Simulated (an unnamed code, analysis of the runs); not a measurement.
# A homologous series of junctions, from (GeH2)2 chain with methyl sulfide ends, between Au (111) faces with adatoms, part 2 of 4

Aim: the decay constant of the conductance with molecular length.

unnamed code; DFT PBE, plane waves, PAW; relaxation of a junction, electrodes held but for their tips (the session's first sound run).

So far. Step 2 (Relaxation of the scattering region, 90 atoms, molecule …): The largest force component on a free atom ends at 0.018 eV/Å, under the limit of 0.05. The apex atoms end 9.71 Å apart, and their nearest bridge atoms lie at 2.38 Å (Au–S) and 2.38 Å (Au–S).

## (3) The open system, 90 atoms, molecule oligogermane 2, methyl sulfide ends, units 2

This step: DFT PBE, plane waves, PAW; transmission of a junction between electrodes (unnamed code).

The cell is now read as a scatterer between two semi-infinite leads, named by two sites one period apart. The scattering states in its self-consistent potential are matched to the leads' states at each energy. A mesh across the current samples the surface zone of the faces.

The input, input.yaml:

```yaml
crystal:
  lattice:
    - [8.8246926292, 0.0, 0.0]
    - [4.4123463146, 7.6424079975, 0.0]
    - [0.0, 0.0, 30.8784947524]
  atoms:
    - { symbol: Au, position: [0.722222222, 0.722222222, 0.0] }
    - { symbol: Au, position: [0.722222222, 0.055555556, 0.0] }
    - { symbol: Au, position: [0.722222222, 0.388888889, 0.0] }
    - { symbol: Au, position: [0.055555556, 0.722222222, 0.0] }
    - { symbol: Au, position: [0.055555556, 0.055555556, 0.0] }
    - { symbol: Au, position: [0.055555556, 0.388888889, 0.0] }
    - { symbol: Au, position: [0.388888889, 0.722222222, 0.0] }
    - { symbol: Au, position: [0.388888889, 0.055555556, 0.0] }
    - { symbol: Au, position: [0.388888889, 0.388888889, 0.0] }
    - { symbol: Au, position: [0.833333333, 0.833333333, 0.077781548] }
    - { symbol: Au, position: [0.833333333, 0.166666667, 0.077781548] }
    - { symbol: Au, position: [0.833333333, 0.5, 0.077781548] }
    - { symbol: Au, position: [0.166666667, 0.833333333, 0.077781548] }
    - { symbol: Au, position: [0.166666667, 0.166666667, 0.077781548] }
    - { symbol: Au, position: [0.166666667, 0.5, 0.077781548] }
    - { symbol: Au, position: [0.5, 0.833333333, 0.077781548] }
    - { symbol: Au, position: [0.5, 0.166666667, 0.077781548] }
    - { symbol: Au, position: [0.5, 0.5, 0.077781548] }
    - { symbol: Au, position: [0.944444444, 0.944444444, 0.155563096] }
    - { symbol: Au, position: [0.944444444, 0.277777778, 0.155563096] }
    - { symbol: Au, position: [0.944444444, 0.611111111, 0.155563096] }
    - { symbol: Au, position: [0.277777778, 0.944444444, 0.155563096] }
    - { symbol: Au, position: [0.277777778, 0.277777778, 0.155563096] }
    - { symbol: Au, position: [0.277777778, 0.611111111, 0.155563096] }
    - { symbol: Au, position: [0.611111111, 0.944444444, 0.155563096] }
    - { symbol: Au, position: [0.611111111, 0.277777778, 0.155563096] }
    - { symbol: Au, position: [0.611111111, 0.611111111, 0.155563096] }
    - { symbol: Au, position: [0.055555556, 0.055555556, 0.233344644] }
    - { symbol: Au, position: [0.055555556, 0.388888889, 0.233344644] }
    - { symbol: Au, position: [0.055555556, 0.722222222, 0.233344644] }
    - { symbol: Au, position: [0.388888889, 0.055555556, 0.233344644] }
    - { symbol: Au, position: [0.388888889, 0.388888889, 0.233344644] }
    - { symbol: Au, position: [0.388888889, 0.722222222, 0.233344644] }
    - { symbol: Au, position: [0.722222222, 0.055555556, 0.233344644] }
    - { symbol: Au, position: [0.722222222, 0.388888889, 0.233344644] }
    - { symbol: Au, position: [0.722222222, 0.722222222, 0.233344644] }
    - { symbol: Au, position: [0.5103768811, 0.4926220766, 0.3039115812] }
    - { symbol: S, position: [0.361596023, 0.5485435251, 0.3714062414] }
    - { symbol: C, position: [0.1860506906, 0.7769852573, 0.3669505769] }
    - { symbol: Ge, position: [0.5260734988, 0.5702453902, 0.4253415802] }
    - { symbol: Ge, position: [0.3975423532, 0.5715979181, 0.4957733193] }
    - { symbol: S, position: [0.5911134876, 0.5375099614, 0.5489844158] }
    - { symbol: C, position: [0.5568810851, 0.7599959105, 0.5519922782] }
    - { symbol: H, position: [0.1052397847, 0.781927164, 0.3394097332] }
    - { symbol: H, position: [0.2389713322, 0.8635275092, 0.3605250112] }
    - { symbol: H, position: [0.1078325232, 0.8150766987, 0.3966738846] }
    - { symbol: H, position: [0.5406399482, 0.7346869024, 0.4168812026] }
    - { symbol: H, position: [0.7056367073, 0.4031672473, 0.4210499182] }
    - { symbol: H, position: [0.3774510399, 0.4087934907, 0.4998135178] }
    - { symbol: H, position: [0.2225552224, 0.7398167478, 0.5051042988] }
    - { symbol: H, position: [0.6383747597, 0.7593940011, 0.5788512709] }
    - { symbol: H, position: [0.4198073939, 0.8551369059, 0.5588772051] }
    - { symbol: H, position: [0.5997584259, 0.7910721781, 0.5216441386] }
    - { symbol: Au, position: [0.4973765577, 0.4993404387, 0.6182794586] }
    - { symbol: Au, position: [0.277777778, 0.277777778, 0.688873808] }
    - { symbol: Au, position: [0.277777778, 0.611111111, 0.688873808] }
    - { symbol: Au, position: [0.277777778, 0.944444444, 0.688873808] }
    - { symbol: Au, position: [0.611111111, 0.277777778, 0.688873808] }
    - { symbol: Au, position: [0.611111111, 0.611111111, 0.688873808] }
    - { symbol: Au, position: [0.611111111, 0.944444444, 0.688873808] }
    - { symbol: Au, position: [0.944444444, 0.277777778, 0.688873808] }
    - { symbol: Au, position: [0.944444444, 0.611111111, 0.688873808] }
    - { symbol: Au, position: [0.944444444, 0.944444444, 0.688873808] }
    - { symbol: Au, position: [0.388888889, 0.388888889, 0.766655356] }
    - { symbol: Au, position: [0.388888889, 0.722222222, 0.766655356] }
    - { symbol: Au, position: [0.388888889, 0.055555556, 0.766655356] }
    - { symbol: Au, position: [0.722222222, 0.388888889, 0.766655356] }
    - { symbol: Au, position: [0.722222222, 0.722222222, 0.766655356] }
    - { symbol: Au, position: [0.722222222, 0.055555556, 0.766655356] }
    - { symbol: Au, position: [0.055555556, 0.388888889, 0.766655356] }
    - { symbol: Au, position: [0.055555556, 0.722222222, 0.766655356] }
    - { symbol: Au, position: [0.055555556, 0.055555556, 0.766655356] }
    - { symbol: Au, position: [0.5, 0.5, 0.844436904] }
    - { symbol: Au, position: [0.5, 0.833333333, 0.844436904] }
    - { symbol: Au, position: [0.5, 0.166666667, 0.844436904] }
    - { symbol: Au, position: [0.833333333, 0.5, 0.844436904] }
    - { symbol: Au, position: [0.833333333, 0.833333333, 0.844436904] }
    - { symbol: Au, position: [0.833333333, 0.166666667, 0.844436904] }
    - { symbol: Au, position: [0.166666667, 0.5, 0.844436904] }
    - { symbol: Au, position: [0.166666667, 0.833333333, 0.844436904] }
    - { symbol: Au, position: [0.166666667, 0.166666667, 0.844436904] }
    - { symbol: Au, position: [0.611111111, 0.611111111, 0.922218452] }
    - { symbol: Au, position: [0.611111111, 0.944444444, 0.922218452] }
    - { symbol: Au, position: [0.611111111, 0.277777778, 0.922218452] }
    - { symbol: Au, position: [0.944444444, 0.611111111, 0.922218452] }
    - { symbol: Au, position: [0.944444444, 0.944444444, 0.922218452] }
    - { symbol: Au, position: [0.944444444, 0.277777778, 0.922218452] }
    - { symbol: Au, position: [0.277777778, 0.611111111, 0.922218452] }
    - { symbol: Au, position: [0.277777778, 0.944444444, 0.922218452] }
    - { symbol: Au, position: [0.277777778, 0.277777778, 0.922218452] }
kpoints:
  mp_grid: { grid: [4, 4, 1] }
scf:
  occupations: { method: fermi_dirac, width: 0.1 }
hamiltonian:
  xc: pbe
output:
  transmission: { leads: [[81, 0]], e_range: [-0.7, 0.7], de: 0.035, kmesh: [4, 4] }
  dos: { projected: true, e_range: [-5, 4] }
  write_potential: true
  write_density: true
  volumetric_format: npy
```

On the command line:

```sh
$ dft run input.yaml --threads 16 --pin off --max-ram 61440MiB --backend cuda --events-out ev --progress --plain --runs-dir out --max-vram 78GiB
```

Numbers of over 12 decimals in the logs are rounded to 6 here.

Output:

```text
[...]
Crystal: 90 atoms, lattice volume = 2082.504 Å³
Basis set: ecut = 420 eV, 40753 PW (Γ)
Bands: 879, of which v1, the nominal top of the filled ones, is band 732 counted from 1 (731 counted from 0)
Symmetry: 1 space group operations
[...]
k-points: 10 of 16 (time reversal used)
[...]
SCF iter   1: F=—  HF=-984100.435611 eV  |F-HF|=—  |Δ(HF+E_count)|=         —  Δρ=3.63e-3  dr2=9.15e0  ethr=1.77e-3  ⟨swp⟩=6.0  Hψ=33160  notcnv=0  defer=441
[...]
SCF iter   9: F=-984100.088443 eV  HF=-984100.088443 eV  |F-HF|=1.91e-8  |Δ(HF+E_count)|=   1.98e-8  Δρ=9.87e-7  dr2=3.61e-8  ethr=6.83e-12  ⟨swp⟩=12.1  Hψ=38129  notcnv=0
SCF 1 converged in 9 iterations: F = -984100.088443 eV  dr2 = 3.61e-8
[...]
transmission: 48 of 480 steps passed
transmission: 99 of 480 steps passed
[...]
SCF converged after 9 iterations
[...]
--- Transmission ---
  basis      : 595 plane waves across, 48 finite elements along
  points     : 10, standing for a mesh of 4 x 4
  on the GPU : 10 of these points
  filling    : by the input's occupations and mesh, since the crystals that have channels conduct as metals do. If one of these is a semiconductor, that mesh has misplaced its level
  energies   : 41 from -0.700000 to 0.700000 eV about the Fermi level, 0.035000 eV apart; the leads are filled to 0.000000 eV, and channels, transmission and decay are at 0.000000 eV
  crystal 0  : Au9, at the sites [81, 0], period 2.4018 Å, over 19.21 Å; its Hamiltonian steps by up to 24.4 meV
    offset         : up to 0.0000 Å between an atom of the period and one for which it stands
    filled         : 0.5 meV under the level at which it is neutral
    channels       : 7.687500e0 a spin
    conductance    : 8.8260e14 S/m² at 300 K; may be off by some 0.0 % by where its bands' edges are placed, 11.4 % from the k-mesh, 0.0 % from the distance to neutral
  junction   : crystal 0 to crystal 0, -0.50 to 27.97 Å
    transmission   : 5.348257e-2 a spin
    conductance    : 6.2010e12 S/m² at 300 K (4.8534e12 on every other point, 6.1706e12 on every other energy)
    error estimate : 0.5 % from the energy spacing and 2.8 % from band edges of the leads and from resonances (wavevectors taken as independent; lower de), 47.3 % from the k-mesh, 12.1 % from the steps of its leads' Hamiltonians or their offsets (lay more layers), 0.1 % from the distance to neutral
    resistance     : 1.6013e-1 Ω µm² beyond half of each lead's own
```

The job ended after 3.6 min (1 × NVIDIA GB200 with 16 threads of Arm Neoverse V2, shared host; peak memory 19 GiB).

In the SCF lines HF is the Harris–Foulkes energy and dr2 the Hartree energy of the density residual, in eV; the loop may stop once dr2 is under the threshold and the program's other checks hold. Hψ counts applications of the Hamiltonian.

This step gave:

| Item | Value |
| --- | --- |
| energy at zero smearing | -984099.6094 eV |
| transmission at the Fermi level | 0.05348 |
| step of the lead's Hamiltonian | 24.4 meV |
| conductance | 0.05398 G₀ |
| conductance of the bulk lead, a 3×3 cell, mean over the mesh | 7.682 G₀ |
| channels of the bulk lead, one spin, mean over the mesh | 7.688 |

Table of transmission, one spin by energy, zero at the Fermi level:

```
energy (eV)  transmission, one spin
     -0.700                  0.0268
     -0.595                  0.0328
     -0.490                  0.0480
     -0.385                  0.0357
     -0.315                  0.0357
     -0.210                  0.0401
     -0.105                  0.0458
      0.000                  0.0535
      0.105                  0.0662
      0.210                   0.121
      0.315                  0.0556
      0.385                  0.0557
      0.490                  0.0675
      0.595                  0.0877
      0.700                   0.120
```

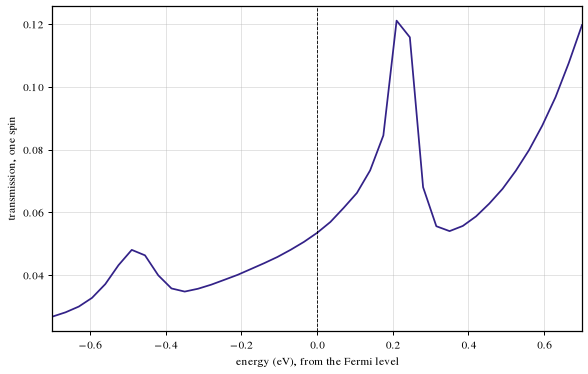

Transmission, one spin, plotted against energy.

The open channels of the lead, one spin by energy, zero at the Fermi level:

```
energy (eV)  open channels of the lead, one spin
     -0.700                                 5.69
     -0.630                                 5.81
     -0.525                                 5.81
     -0.455                                 5.81
     -0.385                                 6.56
     -0.280                                 7.69
     -0.210                                 7.69
     -0.140                                 7.69
     -0.035                                 7.69
      0.000                                 7.69
      0.035                                 7.69
      0.140                                 7.69
      0.210                                 7.69
      0.280                                 7.31
      0.385                                 7.31
      0.455                                 7.31
      0.525                                 7.31
      0.630                                 7.31
      0.700                                 7.31
```

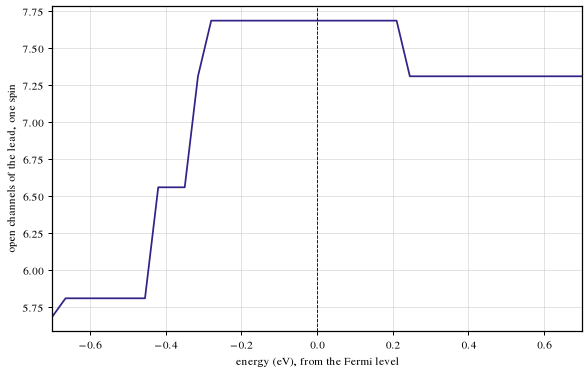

Open channels of the lead, one spin against energy.

The planar mean of the electrostatic potential energy, less the Fermi level oscillates, so the rows of the table below give means over windows of 2 Å about each position, cut where the curve ends. Its maxima inside the range that stand out by 2 % of the span (Å: eV): 1.1: 0.860, 3.6: 0.923, 6.0: 0.968, 8.6: 2.95, 10.3: 3.04, 12.2: 1.77, 14.3: 2.53, 16.2: 1.72, 18.2: 3.20, 19.7: 2.92, 22.4: 0.962, 24.7: 0.516, 27.2: 0.661, 29.7: 0.857. Its minima: 2.4: -16.2, 4.7: -16.1, 7.1: -16.0, 9.6: 2.26, 11.4: 0.570, 12.9: 0.777, 15.4: 0.668, 17.2: 0.513, 19.0: 2.27, 21.2: -15.7, 23.6: -16.1, 26.0: -16.1, 28.6: -15.9.

The planar mean of the electrostatic potential energy, less the Fermi level by z; means over each step:

```
z (Å)  planar mean of the electrostatic potential energy, less the Fermi level (eV)
    0                                                                         -9.51
    2                                                                         -8.52
    4                                                                         -7.06
    6                                                                         -6.26
    8                                                                         -5.09
   10                                                                          2.50
   12                                                                          1.18
   14                                                                          1.82
   16                                                                          1.15
   18                                                                          2.25
   20                                                                        -0.915
   22                                                                         -7.25
   24                                                                         -8.81
   26                                                                         -9.36
   28                                                                         -8.41
   30                                                                         -5.38
```

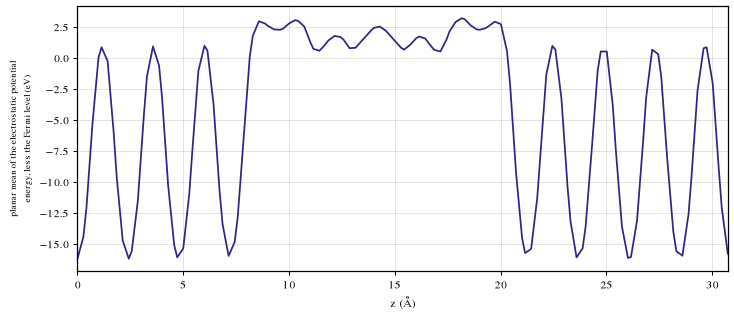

Planar mean of the electrostatic potential energy, less the Fermi level against z.

By hand: the program gives 6.2010 × 10^12 S/m² over the cell's cross-section of 67.44 Å² = 6.744 × 10^-19 m², so one cell conducts 4.182 × 10^-6 S. Divided by G0 = 2e²/h = 7.748 × 10^-5 S this is 0.0540 G0, a resistance of 239 kΩ.

The conductance is 0.0540 G₀. The value hangs on where a semilocal functional puts the molecule's levels, which is known only roughly. The lead's Hamiltonian steps by 24.4 meV, which the program lets pass, though it counts in the error estimate. The largest term of the program's error estimate is 47 %, from the k-mesh.

## (4) Landauer integrals, 90 atoms

This step: Landauer integrals over the computed T(E), interpolated linearly between its energies (analysis of the runs above).

Conductance and thermopower are moments of T(E) over the thermal window; sliding the window along E stands for a gate that leaves T(E) rigid.

This step gave:

```
conductance at 300 K, interpolated from T(E) : 0.05409 G₀
thermopower at 300 K                         : -13.44 μV/K
Lorenz number over L0                        : 1.030
```

T(E) held rigid; rough near sharp steps of T(E). Table of conductance at 300 K by shift of the leads' level:

```
shift of the leads' level (eV)  conductance at 300 K (G₀)
                        -0.350                     0.0364
                        -0.300                     0.0367
                        -0.250                     0.0384
                        -0.200                     0.0408
                        -0.150                     0.0434
                        -0.100                     0.0464
                        -0.050                     0.0498
                         0.000                     0.0541
                         0.050                     0.0597
                         0.100                     0.0677
                         0.150                     0.0809
                         0.200                     0.0972
                         0.250                     0.0930
                         0.300                     0.0704
                         0.350                     0.0588
```

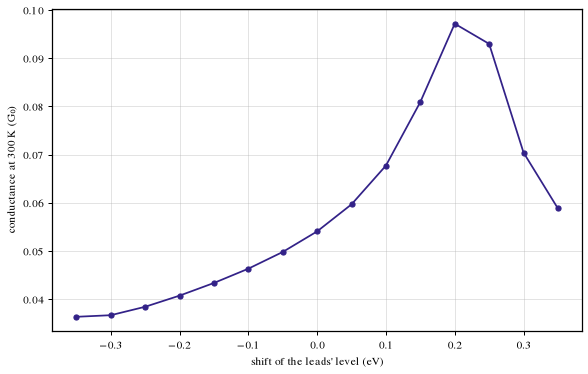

Conductance at 300 K, plotted against shift of the leads' level.

T(E) held rigid; rough near sharp steps of T(E). The thermopower at 300 K by shift of the leads' level:

```
shift of the leads' level (eV)  thermopower at 300 K (μV/K)
                        -0.350                         3.96
                        -0.300                        -4.29
                        -0.250                        -7.68
                        -0.200                        -8.85
                        -0.150                        -9.42
                        -0.100                        -10.2
                        -0.050                        -11.4
                         0.000                        -13.4
                         0.050                        -16.7
                         0.100                        -22.1
                         0.150                        -26.6
                         0.200                        -11.5
                         0.250                         23.6
                         0.300                         35.7
                         0.350                         13.3
```

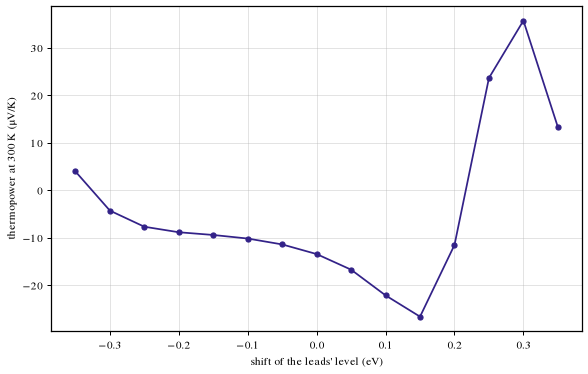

Thermopower at 300 K against shift of the leads' level.

The two levels move by half the bias each and T(E) is held rigid. Current from the zero-bias T(E) against bias:

```
bias (V)  current from the zero-bias T(E) (μA)
   0.000                                     0
   0.100                                 0.421
   0.200                                 0.853
   0.300                                  1.31
   0.400                                  1.82
   0.500                                  2.35
   0.600                                  2.81
   0.700                                  3.20
   0.800                                  3.57
```

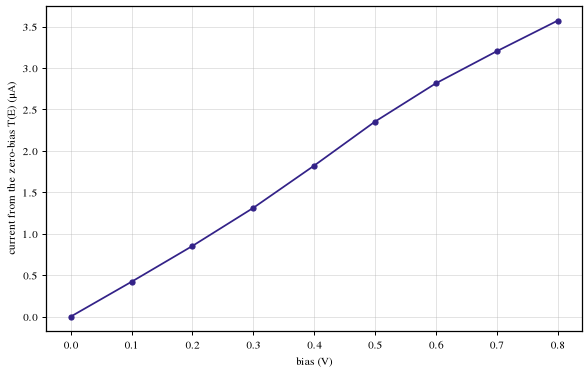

Current from the zero-bias T(E) against bias.

By hand, Mott's formula: S = −(π²k²T/3e) d ln T/dE, and π²k²T/3e = 7.33 μV/K × eV at 300 K. The computed T is 0.0481 at -0.070 eV and 0.0614 at +0.070 eV, so d ln T/dE ≈ 1.75 per eV and S ≈ -12.8 μV/K, against -13.4 from the integrals.

The thermopower is -13.4 μV/K. The Lorenz ratio is 1.03, where the Wiedemann-Franz law gives 1. These values rest on a semilocal level alignment and on the mesh across the current. Moving the level by up to 0.1 eV either way gives -22 to -10 μV/K.

[end of part 2 of 4]

[Logs are printed without paths, hosts, clocks, repeated set-up lines and the standing remarks that a program may print on its own settings, such as how far it seeks lower states.]

[Hosts, paths, dates, database ids (printed as entryN), source tags and the programs' standing remarks are cut or masked in the printed files.]
